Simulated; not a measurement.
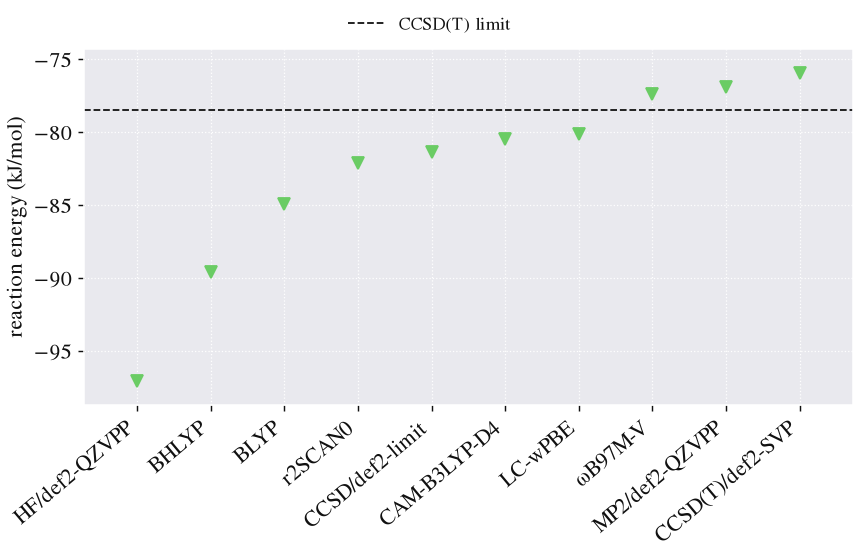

Electronic reaction energy of CH₃AlS ([CH2]1[AlH][S]1) + CH₄BBrOS (COB(S)Br) → CH₂AlBrS ([Br][Al]1[CH2][S]1) + CH₅BOS (COBS) (SMILES in brackets) at several levels (functionals in def2-TZVPP unless a basis is named), isolated molecules at PBE0-D4 triple-zeta geometries, minima by their frequencies, no zero-point or thermal terms. The line is frozen-core CCSD(T) at the basis limit (MP2 extrapolated from triple and quadruple zeta, plus CCSD(T) less MP2 in a smaller set). No dispersion term is added to BHLYP, BLYP, r2SCAN0 and LC-wPBE. The distance of MP2/def2-QZVPP and CCSD(T)/def2-SVP to the limit includes basis error.

> What do zero-point energy and temperature add?

Zero-point change 6.7 kJ/mol; at 298.15 K and 1 bar the CCSD(T) limit plus thermal terms gives an enthalpy of reaction of −71.5 and a free energy of −72.9 kJ/mol (harmonic PBE0-D4 modes, ideal gas).

> Which level comes closest to the line (CCSD(T) limit), and which misses most?

Closest ωB97M-V (−77.4 kJ/mol), against −78.5 kJ/mol; farthest HF/def2-QZVPP (−97.1 kJ/mol).

Note: no scalar relativity up to krypton; outer-core shells are correlated without core-valence functions, which makes the correlated values less sure; one conformer of each flexible molecule.
